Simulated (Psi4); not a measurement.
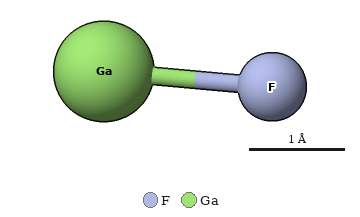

**Figure 1.** The input geometry (ball-and-stick view, seen at a tilt). Sticks mark near contacts. Bond lengths as drawn: F–Ga 1.80 Å.

Geometry relaxation of GaF

System: GaF, SMILES [F][Ga].
Method: r2SCAN/def2-TZVP, RKS (Psi4 1.11).

The geometry comes from this level: GFN2-xTB.

**Input (fga_ase.py)**
```python
import numpy as np
from ase.calculators.psi4 import Psi4
from ase.io import read
from ase.optimize import FIRE

a = read('fga.xyz')
calc = Psi4(atoms=a, method='r2scan', basis='def2-TZVP', memory='1600MB', num_threads=1, charge=0, multiplicity=1, label='calc')
a.calc = calc

opt = FIRE(a)
done = opt.run(fmax=0.05, steps=40)
print('converged:', done)
for s, p in zip(a.symbols, a.positions):
    print(f'{s:2s} {p[0]:12.6f} {p[1]:12.6f} {p[2]:12.6f}')
```

**File fga.xyz**
```
2
FGa
F      0.000000     0.000000     0.000000
Ga     0.000000     0.000000     1.799150
```

Hardware: 1 thread of Intel Xeon @ 2.50GHz (Skylake/Cascade Lake), 189 GiB of memory available, shared host.

Launched with:
```bash
python fga_ase.py
```

**Log**
```
gradient() will perform analytic gradient computation.

   => Loading Basis Set <=

    Name: DEF2-TZVP
    Role: ORBITAL
    Keyword: BASIS

         ---------------------------------------------------------
                                   SCF
                              RKS Reference
                        1 Threads,   1525 MiB Core
         ---------------------------------------------------------

  ==> Geometry <==

    Molecular point group: c1
    Full point group: C_inf_v

    Geometry (in Angstrom), charge = 0, multiplicity = 1:

       Center              X                  Y                   Z               Mass
    ------------   -----------------  -----------------  -----------------  -----------------
         F           -0.000000000001    -0.000000000000    -1.397227492502    18.998403162730
         GA           0.000000000000     0.000000000000     0.385126882007    68.925573500000

  Running in c1 symmetry.

  Rotational constants: A = ************  B =      0.35630  C =      0.35630 [cm^-1]
  Rotational constants: A = ************  B =  10681.66420  C =  10681.66420 [MHz]
  Nuclear repulsion =   82.834504680112559

  Charge       = 0
  Multiplicity = 1
  Electrons    = 40
  Nalpha       = 20
  Nbeta        = 20

  ==> Algorithm <==

  SCF Algorithm Type is DF.
  DIIS enabled.
  MOM disabled.
  Fractional occupation disabled.
  Guess Type is SAD.
  Energy threshold   = 1.00e-08
  Density threshold  = 1.00e-08
  Integral threshold = 1.00e-12

  ==> Primary Basis <==

  Basis Set: DEF2-TZVP
    Blend: DEF2-TZVP
    Number of shells: 27
    Number of basis functions: 79
    Number of Cartesian functions: 91
    Spherical Harmonics?: true
    Max angular momentum: 3

  ==> DFT Potential <==

   => LibXC <=

    Version 7.1.2

   => Composite Functional: R2SCAN <=

    r2SCAN Meta-GGA XC Functional  (0.1021/acs.jpclett.0c02405)

    Deriv               =              1
    GGA                 =           TRUE
    Meta                =           TRUE

    Exchange Hybrid     =          FALSE
    MP2 Hybrid          =          FALSE

   => Exchange Functionals <=

    1.0000   XC_MGGA_X_R2SCAN

   => Correlation Functionals <=

    1.0000   XC_MGGA_C_R2SCAN

   => LibXC Density Thresholds  <==

    XC_MGGA_C_R2SCAN:  1.00E-15
    XC_MGGA_X_R2SCAN:  1.00E-11

   => Molecular Quadrature <=

    Radial Scheme          =       TREUTLER
    Pruning Scheme         =           NONE
    Nuclear Scheme         =       TREUTLER

    Blocking Scheme        =         OCTREE
    BS radius alpha        =              1
    Pruning alpha          =              1
    Radial Points          =             75
    Spherical Points       =            302
    Total Points           =          43144
    Total Blocks           =            404
    Max Points             =            253
    Max Functions          =             78
    Weights Tolerance      =       1.00E-15

   => Loading Basis Set <=

    Name: (DEF2-TZVP AUX)
    Role: JKFIT
    Keyword: DF_BASIS_SCF

  ==> Integral Setup <==

  DFHelper Memory: AOs need 0.018 GiB; user supplied 0.911 GiB.
  SCF_SUBTYPE=INCORE selected. In-core MEM_DF algorithm will be used.
  Using in-core AOs.

  ==> MemDFJK: Density-Fitted J/K Matrices <==

    J tasked:                   Yes
    K tasked:                    No
    wK tasked:                   No
    Memory [MiB]:               932
    Algorithm:                 Core
    Schwarz Cutoff:           1E-12
    Mask sparsity (%):       0.8973
    Fitting Condition:        1E-10

   => Auxiliary Basis Set <=

  Basis Set: (DEF2-TZVP AUX)
    Blend: DEF2-UNIVERSAL-JKFIT
    Number of shells: 85
    Number of basis functions: 343
    Number of Cartesian functions: 464
    Spherical Harmonics?: true
    Max angular momentum: 5

  Cached 100.0% of DFT collocation blocks in 0.207 [GiB].

  Minimum eigenvalue in the overlap matrix is 9.7322178848E-03.
  Reciprocal condition number of the overlap matrix is 2.4392540970E-03.
    Using symmetric orthogonalization.

  ==> Pre-Iterations <==

  SCF Guess: Superposition of Atomic Densities via on-the-fly atomic UHF (no occupation information).

   -------------------------
    Irrep   Nso     Nmo
   -------------------------
     A         79      79
   -------------------------
    Total      79      79
   -------------------------

  ==> Iterations <==

                           Total Energy        Delta E     RMS |[F,P]|

   @DF-RKS iter SAD: -2021.25868085206321   -2.02126e+03   0.00000e+00
   @DF-RKS iter   1: -2022.93497000721186   -1.67629e+00   4.08975e-02 DIIS/ADIIS
   @DF-RKS iter   2: -1987.27020418432699    3.56648e+01   1.44222e-01 ADIIS
   @DF-RKS iter   3: -2022.88585517802403   -3.56157e+01   4.71991e-02 DIIS/ADIIS
   @DF-RKS iter   4: -2024.73959630165837   -1.85374e+00   7.47246e-04 DIIS/ADIIS
   @DF-RKS iter   5: -2024.73628251036052    3.31379e-03   1.54028e-03 DIIS/ADIIS
   @DF-RKS iter   6: -2024.74197621545454   -5.69371e-03   1.69314e-04 DIIS/ADIIS
   @DF-RKS iter   7: -2024.74207106277072   -9.48473e-05   2.77943e-05 DIIS
   @DF-RKS iter   8: -2024.74207408887401   -3.02610e-06   8.96632e-06 DIIS
   @DF-RKS iter   9: -2024.74207420958032   -1.20706e-07   1.84333e-06 DIIS
   @DF-RKS iter  10: -2024.74207421373035   -4.15002e-09   2.15186e-07 DIIS
   @DF-RKS iter  11: -2024.74207421379037   -6.00267e-11   1.87209e-08 DIIS
   @DF-RKS iter  12: -2024.74207421379151   -1.13687e-12   2.03591e-09 DIIS
  Energy and wave function converged.

  ==> Post-Iterations <==

   Electrons on quadrature grid:
      Ntotal   =   39.9999863773 ; deviation = -1.362e-05

    Orbital Energies [Eh]
    ---------------------

    Doubly Occupied:

       1A   -371.984390     2A    -45.733185     3A    -40.456524
       4A    -40.456524     5A    -40.453639     6A    -24.424996
       7A     -5.442407     8A     -3.709128     9A     -3.709128
      10A     -3.700878    11A     -1.071840    12A     -0.754835
      13A     -0.754835    14A     -0.749244    15A     -0.749244
      16A     -0.745126    17A     -0.402718    18A     -0.332618
      19A     -0.332618    20A     -0.257571

    Virtual:

      21A     -0.070736    22A     -0.070736    23A      0.023382
      24A      0.194626    25A      0.201320    26A      0.201320
      27A      0.240552    28A      0.240552    29A      0.247793
      30A      0.263696    31A      0.263696    32A      0.356548
      33A      0.619165    34A      0.699440    35A      0.699440
      36A      0.821340    37A      0.821340    38A      0.830549
      39A      0.830553    40A      0.929269    41A      0.929274
      42A      0.938136    43A      0.942878    44A      0.942878
      45A      0.960311    46A      1.051256    47A      1.051256
      48A      1.253426    49A      2.049161    50A      2.049175
      51A      2.186324    52A      2.273385    53A      2.273385
      54A      2.305097    55A      2.305099    56A      2.402484
      57A      2.402484    58A      2.645900    59A      3.147451
      60A      3.147451    61A      3.327764    62A      3.327764
      63A      3.338914    64A      3.566538    65A      3.952597
      66A      4.795055    67A      7.019516    68A      7.019516
      69A      7.021578    70A      7.021757    71A      7.040598
      72A      7.040598    73A      7.075193    74A      8.396685
      75A      8.397705    76A      8.613920    77A      8.613920
      78A      8.911328    79A     56.836311

    Final Occupation by Irrep:
              A
    DOCC [    20 ]
    NA   [    20 ]
    NB   [    20 ]

  @DF-RKS Final Energy: -2024.74207421379151

   => Energetics <=

    Nuclear Repulsion Energy =             82.8345046801125591
    One-Electron Energy =               -2989.5773551585216410
    Two-Electron Energy =                 967.4963479746888879
    DFT Exchange-Correlation Energy =     -85.4955717100711752
    Empirical Dispersion Energy =           0.0000000000000000
    VV10 Nonlocal Energy =                  0.0000000000000000
    Total Energy =                      -2024.7420742137915113

Computation Completed

Properties will be evaluated at   0.000000,   0.000000,   0.000000 [a0]

Properties computed using the SCF density matrix

 Multipole Moments:

 ------------------------------------------------------------------------------------
     Multipole            Electronic (a.u.)      Nuclear  (a.u.)        Total (a.u.)
 ------------------------------------------------------------------------------------

 L = 1.  Multiply by 2.5417464519 to convert [e a0] to [Debye]
 Dipole X            :          0.0000000           -0.0000000            0.0000000
 Dipole Y            :         -0.0000000           -0.0000000           -0.0000000
 Dipole Z            :          2.0080563           -1.2020814            0.8059749
 Magnitude           :                                                    0.8059749

 ------------------------------------------------------------------------------------

	total time  =          8 seconds =       0.13 minutes

         ------------------------------------------------------------
                                   SCF GRAD
         ------------------------------------------------------------

  ==> Geometry <==

    Molecular point group: c1
    Full point group: C_inf_v

    Geometry (in Angstrom), charge = 0, multiplicity = 1:

       Center              X                  Y                   Z               Mass
    ------------   -----------------  -----------------  -----------------  -----------------
         F           -0.000000000001    -0.000000000000    -1.397227492502    18.998403162730
         GA           0.000000000000     0.000000000000     0.385126882007    68.925573500000

  Nuclear repulsion =   82.834504680112559

  ==> Basis Set <==

  Basis Set: DEF2-TZVP
    Blend: DEF2-TZVP
    Number of shells: 27
    Number of basis functions: 79
    Number of Cartesian functions: 91
    Spherical Harmonics?: true
    Max angular momentum: 3

  ==> DFJKGrad: Density-Fitted SCF Gradients <==

    Gradient:                    1
    J tasked:                  Yes
    K tasked:                   No
    wK tasked:                  No
    Integrals threads:           1
    Memory [MiB]:             1144
    Schwarz Cutoff:          1E-12
    Fitting Condition:       1E-10

   => Auxiliary Basis Set <=

  Basis Set: (DEF2-TZVP AUX)
    Blend: DEF2-UNIVERSAL-JKFIT
    Number of shells: 85
    Number of basis functions: 343
    Number of Cartesian functions: 464
    Spherical Harmonics?: true
    Max angular momentum: 5

  ==> DFT Potential <==

   => LibXC <=

    Version 7.1.2

   => Composite Functional: R2SCAN <=

    r2SCAN Meta-GGA XC Functional  (0.1021/acs.jpclett.0c02405)

    Deriv               =              1
    GGA                 =           TRUE
    Meta                =           TRUE

    Exchange Hybrid     =          FALSE
    MP2 Hybrid          =          FALSE

   => Exchange Functionals <=

    1.0000   XC_MGGA_X_R2SCAN

   => Correlation Functionals <=

    1.0000   XC_MGGA_C_R2SCAN

   => LibXC Density Thresholds  <==

    XC_MGGA_C_R2SCAN:  1.00E-15
    XC_MGGA_X_R2SCAN:  1.00E-11

   => Molecular Quadrature <=

    Radial Scheme          =       TREUTLER
    Pruning Scheme         =           NONE
    Nuclear Scheme         =       TREUTLER

    Blocking Scheme        =         OCTREE
    BS radius alpha        =              1
    Pruning alpha          =              1
    Radial Points          =             75
    Spherical Points       =            302
    Total Points           =          43144
    Total Blocks           =            404
    Max Points             =            253
    Max Functions          =             78
    Weights Tolerance      =       1.00E-15

  -Total Gradient:
     Atom            X                  Y                   Z
    ------   -----------------  -----------------  -----------------
       1       -0.000000000000     0.000000000000     0.000546093127
       2        0.000000000000    -0.000000000000    -0.000344561478

	total time  =          3 seconds =       0.05 minutes
```

**Standard output**
```
Step     Time          Energy          fmax
FIRE:    0 18:15:48   -55096.035412        0.327807
FIRE:    1 18:16:00   -55096.037163        0.199196
FIRE:    2 18:16:11   -55096.038181        0.028081
converged: True
F      0.000000    -0.000000     0.008243
Ga     0.000000     0.000000     1.790598
```

**Trajectory as extended XYZ (Å, eV, eV/Å), 3 frames, from step=0 to step=2**
```
2
Properties=species:S:1:pos:R:3:forces:R:3 step=0 energy=-55096.03586
F     0.0000    0.0000    0.0000    0.0000   0.0000   0.3182
Ga    0.0000    0.0000    1.7992    0.0000   0.0000  -0.3278
2
Properties=species:S:1:pos:R:3:forces:R:3 step=1 energy=-55096.03761
F     0.0000    0.0000    0.0051    0.0000   0.0000   0.1883
Ga    0.0000    0.0000    1.7978    0.0000   0.0000  -0.1992
2
Properties=species:S:1:pos:R:3:forces:R:3 step=2 energy=-55096.03863
F     0.0000    0.0000    0.0132    0.0000   0.0000  -0.0281
Ga    0.0000    0.0000    1.7955    0.0000   0.0000   0.0177
```

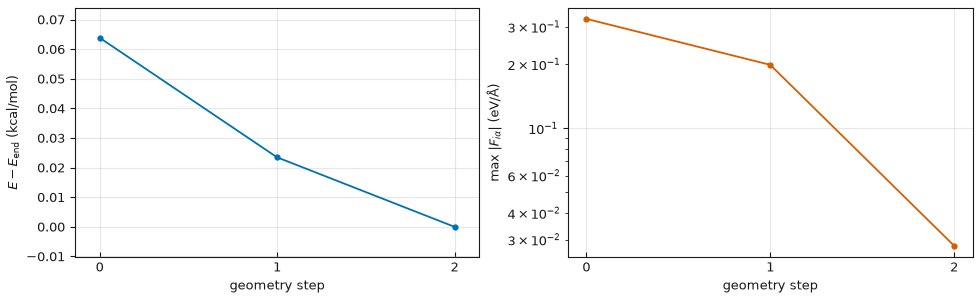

**Figure 2.** Progress of the relaxation, step by step (steps are counted from 0). The largest moves after the best rigid fit, 0.008 Å, are those of F1 and Ga2. Largest moves by element: F 0.008 Å, Ga 0.008 Å. Distances before and after: F1–Ga2 1.799 → 1.782 Å. The energy falls by 0.06 kcal/mol in 2 geometry steps. The largest force component goes from 0.33 to 0.028 eV/Å. (Atoms are counted from 1 in the order of the input.)

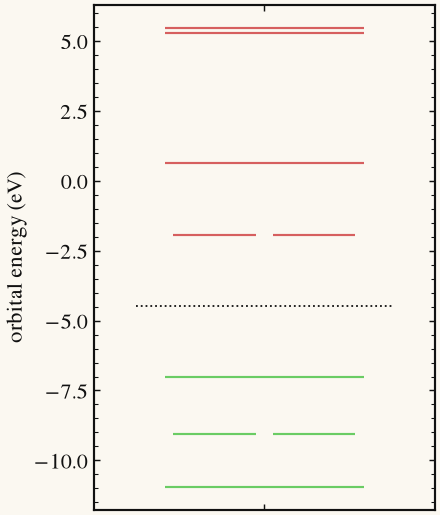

**Figure 3.** Orbital energies near the frontier; the dotted line parts filled from empty levels, and levels within 0.02 eV of each other stand side by side. Highest filled −7.01 eV, lowest empty −1.92 eV, 5.09 eV apart.

**Summary**

```csv
quantity,value
outcome,converged
total energy,−2024.742074 hartree
basis functions,79
HOMO,−7.01 eV
LUMO,−1.92 eV
dipole moment,2.05 D
wall time,41 s
peak memory,0.52 GiB
```
